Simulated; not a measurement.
C₃H₈O₂Sn (SMILES CC(C)[O][Sn][OH])

The calculation's input:

```
crystal:
  periodic: [false, false, false]
  atoms:
    - {symbol: C, position_ang: [0.575899, -0.088726, 1.213655]}
    - {symbol: C, position_ang: [-0.050204, -0.231951, -0.162915]}
    - {symbol: C, position_ang: [-0.175057, -1.685133, -0.578066]}
    - {symbol: O, position_ang: [-1.333099, 0.348601, -0.177371]}
    - {symbol: Sn, position_ang: [-1.847829, 2.231014, -0.514076]}
    - {symbol: O, position_ang: [-0.048128, 3.012515, -0.792735]}
    - {symbol: H, position_ang: [-0.058600, -0.571359, 1.961210]}
    - {symbol: H, position_ang: [1.565782, -0.551139, 1.247368]}
    - {symbol: H, position_ang: [0.682266, 0.964726, 1.486015]}
    - {symbol: H, position_ang: [0.604538, 0.270653, -0.895799]}
    - {symbol: H, position_ang: [-0.810400, -2.221345, 0.131220]}
    - {symbol: H, position_ang: [-0.629618, -1.760279, -1.567478]}
    - {symbol: H, position_ang: [0.803757, -2.170808, -0.606641]}
    - {symbol: H, position_ang: [0.707692, 2.424130, -0.715685]}
basis:
  gaussian: {orbitals: def2-TZVPP}
hamiltonian: {xc: pbe0, dispersion: d4}
output: {orbitals: {seedname: orbitals}}
```

Command:

```sh
dft run in.yaml --threads 4 --pin off --events-out ev --progress --plain --max-ram 11315MiB
```

Geometry: PBE0-D4/def2-TZVP; core potentials replace the inner electrons of Sn.

Method: RKS PBE0-D4/def2-TZVPP.

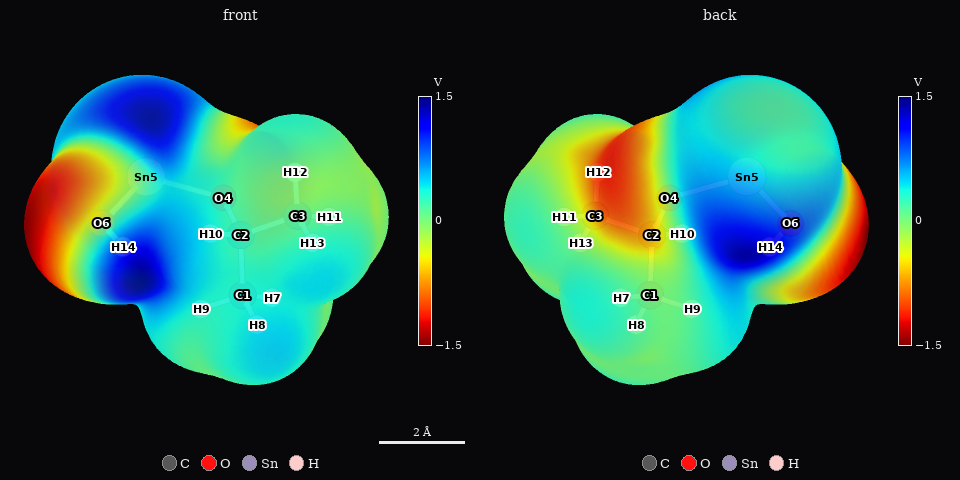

Figure 1. The electrostatic potential painted on the density surface at 0.001 e/bohr³, seen from the front and from behind; the colour scale runs from red (negative) to blue (positive).

### Describe the electrostatic potential map.

The most negative region (about −1.4 V, or −32 kcal/mol for a unit charge) lies over O6, the most positive (about +1.4 V, or +32 kcal/mol for a unit charge) over Sn5 and H14. O6 is a likely acceptor of a hydrogen bond.

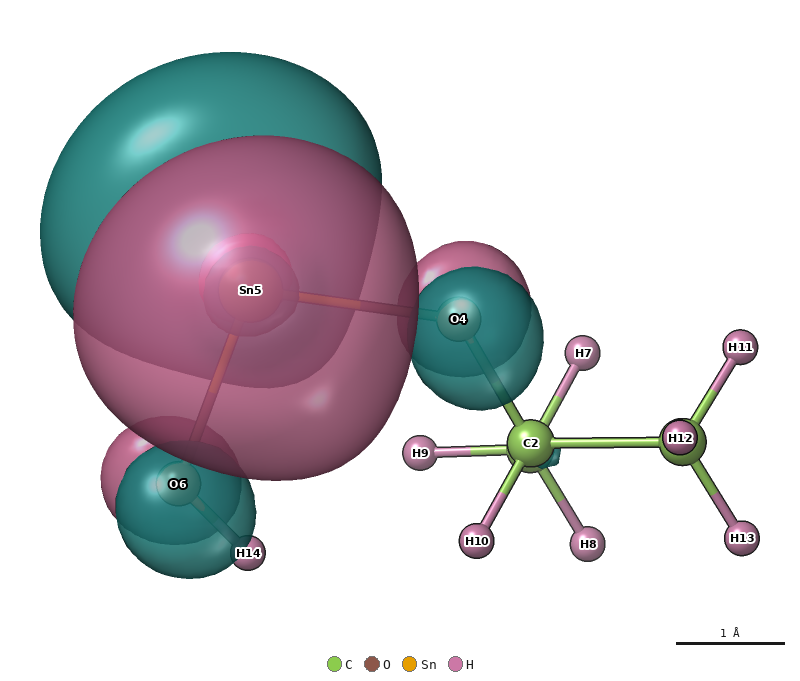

Figure 2. One frontier orbital at ±0.08 Å⁻³ᐟ² (teal and pink are the two phases), seen from one side.

### Which orbital is it: HOMO or LUMO?

The LUMO, at −1.91 eV. Its weight (Hirshfeld) is mainly on Sn5 (about 85 %), O6 (about 5 %) and O4 (about 5 %).

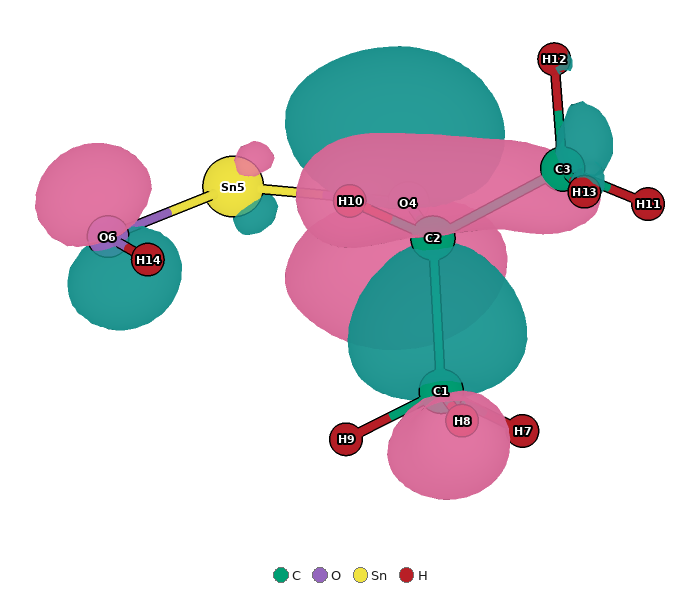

Figure 3. The HOMO−1 at ±0.1 Å⁻³ᐟ² (teal and pink are the two phases), seen at an oblique angle.

### What is the character of this orbital?

Its weight (Hirshfeld) is mainly on O4 (about 55 %), C2 (about 10 %), C1 (about 10 %), Sn5 (about 10 %) and O6 (about 5 %). Its energy is −7.74 eV.

Time and hardware: the PBE0-D4/def2-TZVPP single point behind this (14 atoms in its input) took 4.7 s (wall time) on 4 threads of Arm Neoverse V2. The host was shared, and the program was a development build.
